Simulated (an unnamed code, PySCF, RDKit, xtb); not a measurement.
**Solving KGeNO, step by step**

Only the formula KGeNO is given. Aim: find the structure of lowest free energy at 298.15 K, then its properties.

The funnel: GFN2-xTB relaxations, single points with a density functional, relaxations at r2SCAN-D4/def2-SVP, harmonic vibrations, and a last energy at a higher level. All values are calculated.

7 further runs of the same task are left out: 7 set aside as unsound or not needed.

## 1. Candidates

All bonding patterns within simple valence rules are listed by program: one Lewis structure each, at most two rings and one unusual centre or charged pair. O–O, O–halogen and N–halogen bonds and N–N–N chains are not drawn. That gives 11 candidates.

```csv
label,SMILES,spin
c075,[N]#[Ge][O][K],singlet
c176,[O-][N+]([K])=[Ge],triplet
c222,[O-][N+]([K])=[Ge],singlet
c274,[N]1=[Ge]2[K-][O+]12,singlet
c314,[O]=[Ge]=[N][K],singlet
c337,[K][N+]1=[Ge-][O]1,singlet
c451,[K][Ge]1=[N][O]1,singlet
c839,[K][O+]1[N]=[Ge-]1,singlet
c860,[K][O][N+]#[Ge-],singlet
c923,[O-][N+]#[Ge][K],singlet
c932,[N]1=[Ge+][K-][O]1,singlet
```

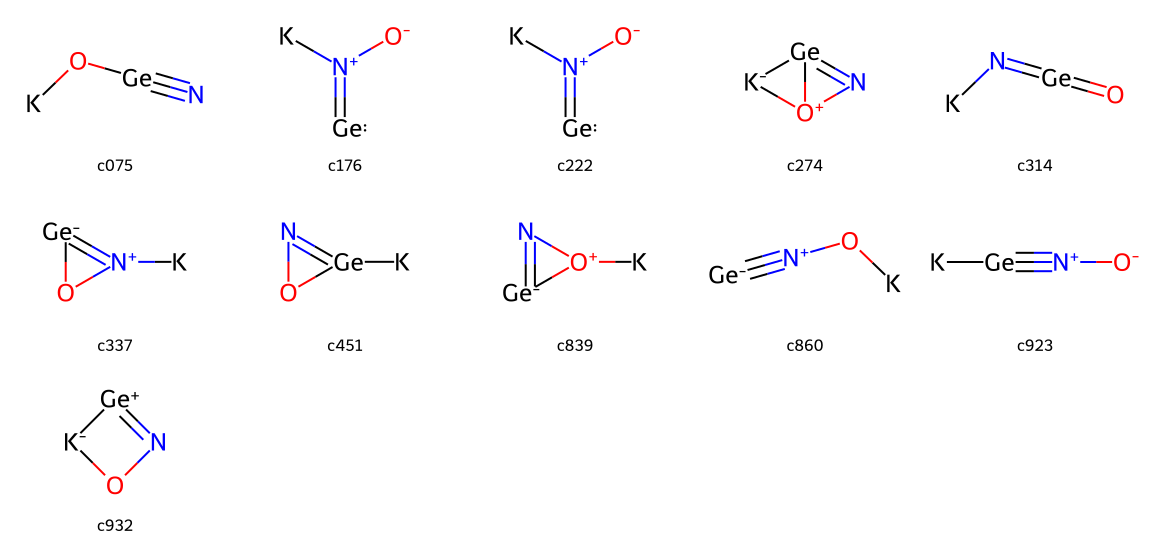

Structural formulas of the candidates.

Candidates are built by distance geometry, with a force field where one applies, in up to four conformers (letters a to d). 16 starts with atoms placed at random are added, to find patterns that the rules miss.

## 2. Search with GFN2-xTB

All 27 starts are relaxed the same way. One of them, c337a (enumerated, embedded by distance geometry and UFF), in full:

The input, start.xyz:

```xyz
4
c337a
Ge     0.467486    -1.827728     1.537274
K     -3.619464    -1.655166     1.806018
N     -1.291687    -2.034406     0.999826
O     -0.414923    -2.480412     0.046512
```

Launch:

```bash
$ xtb start.xyz --gfn 2 --opt
```

Standard output, shortened:

```text
* xtb version 6.7.1
[...]
          :  # basis functions                  22          :
[...]
          :  # electrons                        16          :
[...]
          :  Hamiltonian                  GFN2-xTB          :
[...]
          :  net charge                          0          :
          :  unpaired electrons                  0          :
[...]
   *** convergence criteria satisfied after 46 iterations ***
[...]
   *** GEOMETRY OPTIMIZATION CONVERGED AFTER 17 ITERATIONS ***
[...]
   *** convergence criteria satisfied after 3 iterations ***
[...]
         ::                     SUMMARY                     ::
         :::::::::::::::::::::::::::::::::::::::::::::::::::::
         :: total energy              -9.113045816226 Eh    ::
         :: gradient norm              0.000225741560 Eh/a0 ::
         :: HOMO-LUMO gap              0.423606820416 eV    ::
         ::.................................................::
         :: SCC energy                -9.137115883216 Eh    ::
         :: -> isotropic ES            0.100829140539 Eh    ::
         :: -> anisotropic ES         -0.009233058846 Eh    ::
         :: -> anisotropic XC          0.007907785765 Eh    ::
         :: -> dispersion             -0.002353280783 Eh    ::
         :: repulsion energy           0.024070066989 Eh    ::
         :: add. restraining           0.000000000000 Eh    ::
         :: total charge              -0.000000000000 e     ::
         :::::::::::::::::::::::::::::::::::::::::::::::::::::
[...]
         8        1.9994           -0.2695580              -7.3350 (HOMO)
         9        0.0006           -0.2539908              -6.9114 (LUMO)
[...]
     #   Z          covCN         q      C6AA      α(0)
     1  32          2.118     0.279   245.666    32.562
     2  19          1.843     0.696   153.784    39.290
     3   7          2.337    -0.443    31.849     8.379
     4   8          2.228    -0.532    23.526     6.551
[...]
     #   Z sym  total        # sym  WBO       # sym  WBO       # sym  WBO
 ---------------------------------------------------------------------------
     1  32      2.614 --     3      1.600     4      0.979
     2  19      0.528 --     3      0.398
     3   7      2.898 --     1      1.600     4      0.900     2      0.398
     4   8      1.975 --     1      0.979     3      0.900
 ---------------------------------------------------------------------------
[...]
molecular dipole:
                 x           y           z       tot (Debye)
 q only:       -1.901       0.087       0.114
   full:       -1.705      -0.112      -0.335       4.425
molecular quadrupole (traceless):
[...]
          | TOTAL ENERGY               -9.113045816226 Eh   |
          | GRADIENT NORM               0.000225741560 Eh/α |
          | HOMO-LUMO GAP               0.423606820416 eV   |
           -------------------------------------------------
[...]
```

## 3. Distinct minima at GFN2-xTB

26 of the 27 relaxations converged; 17 ended on a minimum already found. 9 distinct structures remain:

| label | start | SMILES after | spin | energy (kcal/mol) | note |
| --- | --- | --- | --- | --- | --- |
| c035 | random and drawn | [K]1[N]2[Ge][O]12 ‡ | singlet | 0.0 |  |
| c075a | drawn and random | [N][Ge][O][K] ‡ | singlet | 8.0 |  |
| c314a | drawn | [O][Ge][N][K] ‡ | singlet | 9.1 |  |
| c485 | random and drawn | [Ge][N]1[O][K]1 ‡ | singlet | 12.4 |  |
| c860a | drawn | [K][O][N][Ge] ‡ | singlet | 14.3 |  |
| c923a | drawn | [O][N]([K])[Ge] ‡ | singlet | 18.1 | bonds changed |
| c222a | drawn and random | [O][N]([K])[Ge] ‡ | singlet | 18.1 |  |
| c176a | drawn | [K][O][N][Ge] ‡ | triplet | 46.0 | bonds changed |
| c385 | random | [Ge][O]1[N][K]1 ‡ | singlet | 55.2 |  |

‡ marks the bonded skeleton alone, with all bonds drawn single: no Lewis structure was assigned that passes a check against the bond lengths.

GFN2-xTB has no spin polarisation, so it can't rank spin states and is rough for open shells.

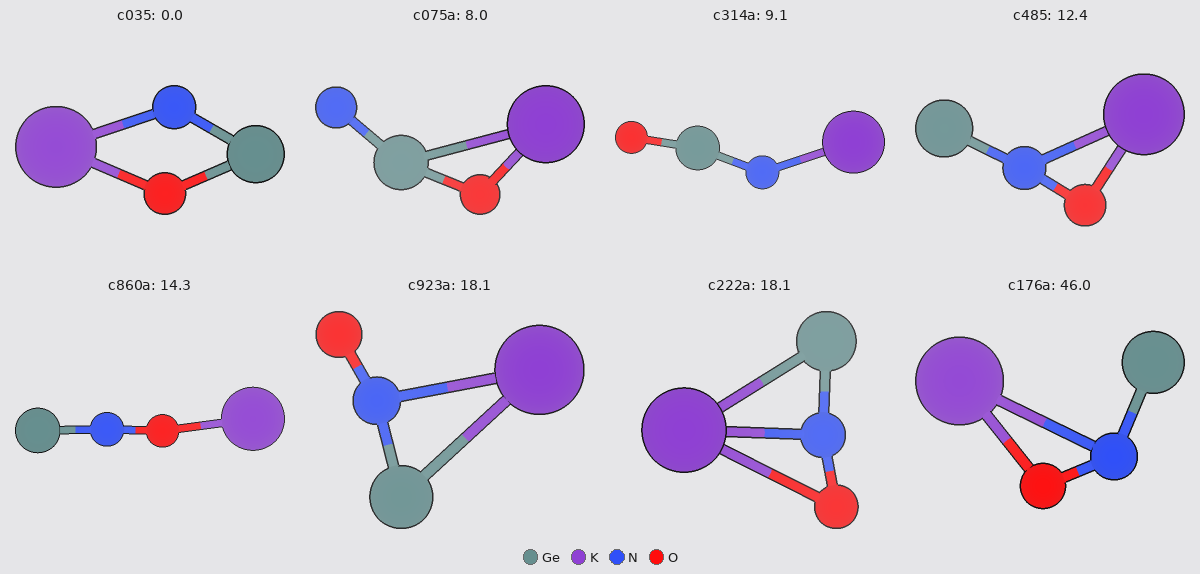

The 8 lowest minima that did not fall apart, with their GFN2-xTB energies in kcal/mol.

## 4. Screening with a density functional

A choice of the minima (the low ones first, few conformers of a pattern, up to a cap) and the lowest that fell apart get a single point at r2SCAN-D4/def2-SVP on the tight-binding geometry, and one at HF/STO-3G for comparison. The lowest singlets are also tried as triplets at the same geometry (label ending in t). The first, c035:

The input, input.yaml:

```yaml
crystal:
  periodic: [false, false, false]
  atoms:
    - {symbol: Ge, position_ang: [-1.450919, -1.182687, 0.710804]}
    - {symbol: K, position_ang: [1.265009, 1.026579, -0.443719]}
    - {symbol: N, position_ang: [-0.514112, 0.256800, 0.811765]}
    - {symbol: O, position_ang: [-0.053808, -0.694482, -0.375021]}
basis:
  gaussian:
    orbitals: def2-SVP
total_charge: 0
hamiltonian:
  xc: {name: r2SCAN}
  dispersion: d4
scf:
  lower_state_search: "off"
```

Launch:

```bash
$ dft run input.yaml --threads 1 --pin off --max-ram 2610MiB --events-out events.jsonl --progress --plain --runs-dir runs
```

Standard output, shortened:

```text
Warning: RAYON_NUM_THREADS=1 ignored (pool sized by the plan → 1); use --threads N
Functional definition: r2SCAN
  name "r2SCAN"
[...]
942 factors; their error is unknown
[...]
mean field -76363.24007737 eV, -2806.2973119802 hartree, gradient 3.4e-6 eV, S^2 0.000000; 0 other end points of the search recorded, 0 dependent functions left out
reference -76363.24010554 eV, -2806.2973130153 hartree; 33, 33 occupied and 51, 51 virtual orbitals, 942 factors
Total energy: -76363.25993128 eV, -2806.2980415980 hartree
Checks for a lower state left out: stability, starts, cluster_reference, orbital_swaps, neighbouring_geometries, increment
```

Run time: 3 s. Hardware: 1 thread of Arm Neoverse V1, shared host.

Relative energies in kcal/mol, each column from its lowest structure that stays in one piece:

| label | SMILES | spin | GFN2-xTB | HF/STO-3G | r2SCAN-D4/def2-SVP |
| --- | --- | --- | --- | --- | --- |
| c222a | [O][N]([K])[Ge] ‡ | singlet | 18.1 | 10.4 | 0.0 |
| c860a | [K][O][N][Ge] ‡ | singlet | 14.3 | 17.5 | 0.9 |
| c923a | [O][N]([K])[Ge] ‡ | singlet | 18.1 | 9.0 | 2.2 |
| c485 | [Ge][N]1[O][K]1 ‡ | singlet | 12.4 | 22.6 | 7.3 |
| c314a | [O][Ge][N][K] ‡ | singlet | 9.1 | 51.9 | 8.1 |
| c035 | [K]1[N]2[Ge][O]12 ‡ | singlet | 0.0 | 12.3 | 20.0 |
| c075a | [N][Ge][O][K] ‡ | singlet | 8.0 | 63.4 | 23.2 |
| c176a | [K][O][N][Ge] ‡ | triplet | 46.0 | 0.0 | 26.4 |
| c923at | [O][N]([K])[Ge] ‡ | triplet | – | – | 42.3 |
| c860at | [K][O][N][Ge] ‡ | triplet | – | – | 56.4 |

‡ marks the bonded skeleton alone, with all bonds drawn single: no Lewis structure was assigned that passes a check against the bond lengths.

## 5. Relaxing the best candidates

6 candidates are relaxed at r2SCAN-D4/def2-SVP (chosen among the lowest in one piece). The first, c222a:

The input, input.yaml:

```yaml
crystal:
  periodic: [false, false, false]
  atoms:
    - symbol: Ge
      position_ang: [-1.951274, -2.708640, -0.212752]
    - symbol: K
      position_ang: [-0.052338, -0.390635, 0.704918]
    - symbol: N
      position_ang: [-1.508847, -2.459268, 1.350155]
    - symbol: O
      position_ang: [-1.341107, -2.507674, 2.609345]
basis:
  gaussian:
    orbitals: def2-SVP
hamiltonian:
  xc: {name: r2SCAN}
  dispersion: d4
scf:
  lower_state_search: off
relax:
  f_tol: 0.003
```

Launch:

```bash
$ dft run input.yaml --threads 1 --pin off --max-ram 2610MiB --events-out events.jsonl --progress --plain --runs-dir runs
```

Standard output, shortened:

```text
Warning: RAYON_NUM_THREADS=1 ignored (pool sized by the plan → 1); use --threads N
[...]
[... 2 set-up lines as earlier in the session ...]
[...]
942 factors; their error is unknown
[...]
mean field -76364.10742731 eV, -2806.3291865024 hartree, gradient 4.7e-6 eV, S^2 0.000000; 0 other end points of the search recorded, 0 dependent functions left out
[...]
reference -76364.10745170 eV, -2806.3291873988 hartree; 33, 33 occupied and 51, 51 virtual orbitals, 942 factors
relax step   1: F+E_penalty+E_count = -76364.12637698 eV  Δ(F+E_penalty+E_count) = +0.000e0 eV  max|allowed force component| = 4.853e0 eV/Å  Δτ_max = 0.0000 Å  (18 SCF iters, accepted)
[...]
relax step   3: F+E_penalty+E_count = -76364.58593701 eV  Δ(F+E_penalty+E_count) = -1.517e-1 eV  max|allowed force component| = 8.294e-1 eV/Å  Δτ_max = 0.1997 Å  (27 SCF iters, accepted)
[...]
relax step   8: F+E_penalty+E_count = -76364.62123431 eV  Δ(F+E_penalty+E_count) = -5.094e-5 eV  max|allowed force component| = 7.923e-3 eV/Å  Δτ_max = 0.0065 Å  (23 SCF iters, accepted)
[...]
relax step   9: F+E_penalty+E_count = -76364.62124060 eV  Δ(F+E_penalty+E_count) = -6.297e-6 eV  max|allowed force component| = 4.492e-4 eV/Å  Δτ_max = 0.0012 Å  (14 SCF iters, accepted)
Total energy: -76364.62128142 eV, -2806.3480702928 hartree
Atom 0 at    -2.121069    -2.917547    -0.287725 Å, force    -0.000215    -0.000191    -0.000449 eV/Å
Atom 1 at    -0.027643    -0.430641     1.043051 Å, force     0.000092     0.000125    -0.000010 eV/Å
Atom 2 at    -1.565951    -2.520058     1.282179 Å, force     0.000153     0.000134     0.000349 eV/Å
Atom 3 at    -1.138904    -2.197970     2.414160 Å, force    -0.000030    -0.000068     0.000110 eV/Å
Dipole moment:     1.214707     1.623208    -0.064896 e Å
Checks for a lower state left out: stability, starts, cluster_reference, orbital_swaps, neighbouring_geometries, increment
```

Run time: 37 s. Hardware: 1 thread of Arm Neoverse V1, shared host.

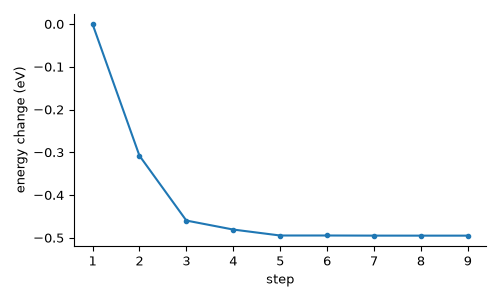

Energy along the run, all evaluated steps.

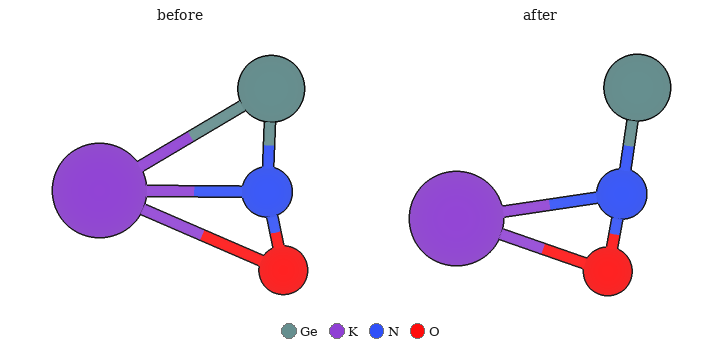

Before and after, at one scale.

After the run. Bond lengths: Ge1–N3 1.712 Å, K2–N3 2.606 Å, K2–O4 2.498 Å, N3–O4 1.252 Å. Angles: Ge1–N3–K2 107.1°, Ge1–N3–O4 178.1°, K2–N3–O4 71.1°, N3–K2–O4 28.3°, K2–O4–N3 80.6°.

## 6. Ranking at r2SCAN-D4/def2-SVP

```csv
label,spin,r2SCAN-D4/def2-SVP (kcal/mol),"r2SCAN-D4/def2-SVP, relaxed (kcal/mol)",time,note
c923a,singlet,2.2,0.0,33 s,same minimum as c222a
c485,singlet,7.3,0.0,29 s,same minimum as c222a
c222a,singlet,0.0,0.0,37 s,rearranged to [Ge][N]1[O][K]1 ‡
c860a,singlet,0.9,7.1,23 s,
c314a,singlet,8.1,16.1,50 s,
c035,singlet,20.0,22.4,28 s,rearranged to [N]1[K][O][Ge]1 ‡
```

‡ marks the bonded skeleton alone, with all bonds drawn single: no Lewis structure was assigned that passes a check against the bond lengths.

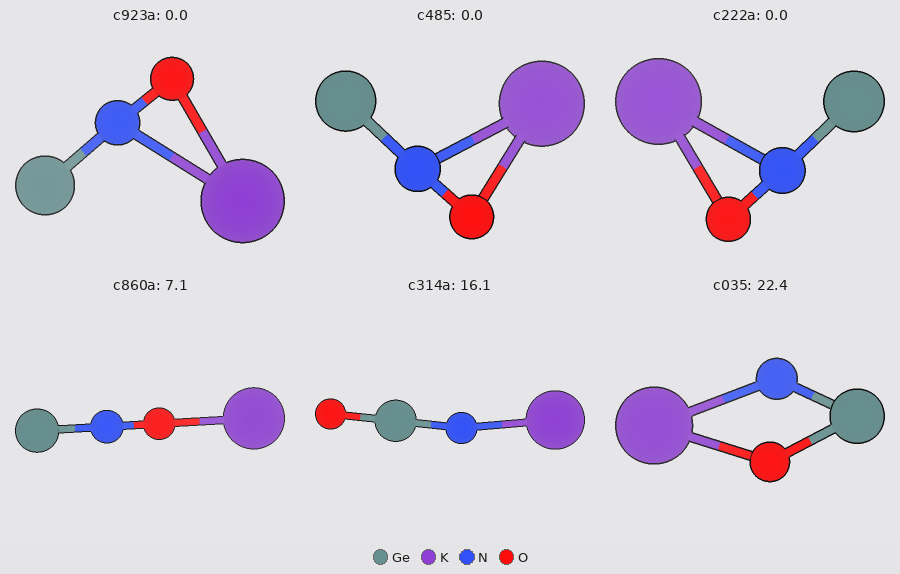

The relaxed structures, with energies at r2SCAN-D4/def2-SVP in kcal/mol.

## 7. Harmonic analysis of the finalists

The lowest few in one piece go on as finalists (c035 drops out). Harmonic vibrations at r2SCAN-D4/def2-SVP test each finalist and give the zero-point energy and the thermal terms. The first, c222a:

The input, input.yaml:

```yaml
crystal:
  periodic: [false, false, false]
  atoms:
    - symbol: Ge
      position_ang: [-2.121069, -2.917547, -0.287725]
    - symbol: K
      position_ang: [-0.027643, -0.430641, 1.043051]
    - symbol: N
      position_ang: [-1.565951, -2.520058, 1.282179]
    - symbol: O
      position_ang: [-1.138904, -2.197970, 2.414160]
basis:
  gaussian:
    orbitals: def2-SVP
hamiltonian:
  xc: {name: r2SCAN}
  dispersion: d4
scf:
  lower_state_search: off
phonons: {}
```

Launch:

```bash
$ dft run input.yaml --threads 1 --pin off --max-ram 2610MiB --events-out events.jsonl --progress --plain --runs-dir runs
```

Standard output, shortened:

```text
Warning: RAYON_NUM_THREADS=1 ignored (pool sized by the plan → 1); use --threads N
[... 2 set-up lines as earlier in the session ...]
[...]
942 factors; their error is unknown
[...]
mean field -76364.60224563 eV, -2806.3473707405 hartree, gradient 5.1e-6 eV, S^2 0.000000; 0 other end points of the search recorded, 0 dependent functions left out
[...]
reference -76364.60228645 eV, -2806.3473722406 hartree; 33, 33 occupied and 51, 51 virtual orbitals, 942 factors
[...]
942 factors; their error is unknown
mean field -76364.60222666 eV, -2806.3473700432 hartree, gradient 1.9e-6 eV, S^2 0.000000; 0 other end points of the search recorded, 0 dependent functions left out
[...]
reference -76364.60226746 eV, -2806.3473715428 hartree; 33, 33 occupied and 51, 51 virtual orbitals, 942 factors
[...]
942 factors; their error is unknown
[...]
942 factors; their error is unknown
mean field -76364.60216598 eV, -2806.3473678132 hartree, gradient 7.1e-7 eV, S^2 0.000000; 0 other end points of the search recorded, 0 dependent functions left out
[...]
reference -76364.60220659 eV, -2806.3473693055 hartree; 33, 33 occupied and 51, 51 virtual orbitals, 942 factors
Total energy: -76364.62132690 eV, -2806.3480719641 hartree
Atom 0 at    -2.121069    -2.917547    -0.287725 Å, force    -0.000304    -0.000312    -0.000424 eV/Å
Atom 1 at    -0.027643    -0.430641     1.043051 Å, force    -0.000217    -0.000369     0.000380 eV/Å
Atom 2 at    -1.565951    -2.520058     1.282179 Å, force     0.000344     0.000401     0.000255 eV/Å
Atom 3 at    -1.138904    -2.197970     2.414160 Å, force     0.000177     0.000279    -0.000210 eV/Å
Dipole moment:     1.214709     1.623211    -0.064900 e Å
Vibrations: 99.37 275.34 363.54 434.30 615.85 1520.18 cm⁻¹, zero-point energy 0.205105 eV
Checks for a lower state left out: stability, starts, cluster_reference, orbital_swaps, neighbouring_geometries, increment
```

Run time: 63 s. Hardware: 1 thread of Arm Neoverse V1, shared host.

## 8. Zero-point energy and free-energy terms

At 298.15 K and 1 atm, ideal gas, rigid rotor and harmonic oscillator:

```
label             SMILES     spin  point group  lowest mode (cm⁻¹)  zero-point (kcal/mol)  G − E (kcal/mol)
c222a  [Ge][N]1[O][K]1 ‡  singlet           Cs                  99                    4.7             -14.2
c860a    [K][O][N][Ge] ‡  singlet          C∞v                  64                    4.7             -13.4
c314a    [O]=[Ge]=[N][K]  singlet           Cs                  13                    3.7             -15.8
```

‡ marks the bonded skeleton alone, with all bonds drawn single: no Lewis structure was assigned that passes a check against the bond lengths.

## 9. Energies at the top level

Each finalist gets a single point at CCSD(T)/def2-TZVPP.

c222a, CCSD(T)/def2-TZVPP:

The input, input.yaml:

```yaml
crystal:
  periodic: [false, false, false]
  atoms:
    - symbol: Ge
      position_ang: [-2.121069, -2.917547, -0.287725]
    - symbol: K
      position_ang: [-0.027643, -0.430641, 1.043051]
    - symbol: "N"
      position_ang: [-1.565951, -2.520058, 1.282179]
    - symbol: O
      position_ang: [-1.138904, -2.197970, 2.414160]
basis:
  gaussian: {orbitals: def2-TZVPP}
correlation: {method: ccsd_t, frozen_orbitals: {"N": 1, Ge: 9, K: 5, O: 1}}
```

Launch:

```bash
$ dft run input.yaml --threads 1 --pin off --max-ram 2610MiB --events-out events.jsonl --progress --plain --runs-dir runs
```

Standard output, shortened:

```text
Warning: RAYON_NUM_THREADS=1 ignored (pool sized by the plan → 1); use --threads N
Functional definition: HF
  name "HF"
[...]
1057 factors; integrals over basis functions are off by at most 1.0e-3 eV
[...]
mean field -76295.64854912 eV, -2803.8133691320 hartree, gradient 2.1e-6 eV, S^2 0.000000; 4 other end points of the search recorded, 0 dependent functions left out; unrestricted orbitals would lower it
determinant -76295.64854912 eV, -2803.8133691320 hartree, with singles and doubles -76319.26067577 eV, -2804.6810987816 hartree
determinant -76290.74895835 eV, -2803.6333124926 hartree, with singles and doubles -76313.45487174 eV, -2804.4677394188 hartree
16 core orbitals not correlated: weight in the atoms' cores, before any rotation towards them, 1.000 or more for the frozen orbitals, at most 0.000 for the correlated occupied ones
reference -76295.64854912 eV, -2803.8133691320 hartree; 17, 17 occupied and 110, 110 virtual orbitals, 1057 factors
second order -24.22693327 eV of doubles, -0.00000000 eV of singles
cycle   1  -23.50204705 eV  change    -1.3e0 eV  update   2.9e-2
[...]
cycle  11  -23.55114254 eV  change    2.4e-5 eV  update   1.1e-5
perturbative correction -1.23740105 eV, -0.0454736500 hartree
Total energy: -76320.43709271 eV, -2804.7243313068 hartree
```

Wall time 51 s (1 thread of Arm Neoverse V1, shared host); peak memory 0.7 GiB.

## 10. c860a at CCSD(T)/def2-TZVPP

The input, input.yaml:

```yaml
crystal:
  periodic: [false, false, false]
  atoms:
    - {symbol: Ge, position_ang: [0.000000, 0.000000, -2.472531]}
    - {symbol: K, position_ang: [0.000000, 0.000000, 2.773724]}
    - {symbol: N, position_ang: [0.000000, 0.000000, -0.783169]}
    - {symbol: O, position_ang: [0.000000, 0.000000, 0.481977]}
basis:
  gaussian:
    orbitals: def2-TZVPP
correlation:
  method: ccsd_t
  frozen_orbitals: {"N": 1, Ge: 9, K: 5, O: 1}
```

Launch:

```bash
$ dft run input.yaml --threads 1 --pin off --max-ram 2610MiB --events-out events.jsonl --progress --plain --runs-dir runs
```

Standard output, shortened:

```text
Warning: RAYON_NUM_THREADS=1 ignored (pool sized by the plan → 1); use --threads N
[... 2 set-up lines as earlier in the session ...]
[...]
1057 factors; integrals over basis functions are off by at most 1.3e-3 eV
[...]
mean field -76295.53068250 eV, -2803.8090376138 hartree, gradient 5.6e-6 eV, S^2 0.000000; 2 other end points of the search recorded, 0 dependent functions left out; unrestricted orbitals would lower it
[...]
16 core orbitals not correlated: weight in the atoms' cores, before any rotation towards them, 1.000 or more for the frozen orbitals, at most 0.000 for the correlated occupied ones
reference -76295.53068250 eV, -2803.8090376138 hartree; 17, 17 occupied and 110, 110 virtual orbitals, 1057 factors
second order -23.90294029 eV of doubles, -0.00000000 eV of singles
cycle   1  -22.22750594 eV  change     1.7e0 eV  update   2.2e-1
[...]
cycle  12  -23.38846228 eV  change    3.4e-5 eV  update   1.2e-5
perturbative correction -1.15998152 eV, -0.0426285347 hartree
Total energy: -76320.07912631 eV, -2804.7111762842 hartree
```

It took 24 s on 1 thread of Arm Neoverse V1, shared host; peak memory 0.62 GiB.

For c222a, c860a the log finds that unrestricted Hartree-Fock orbitals lie lower, a sign to watch the closed-shell reference there.

[end of part 1 of 2]
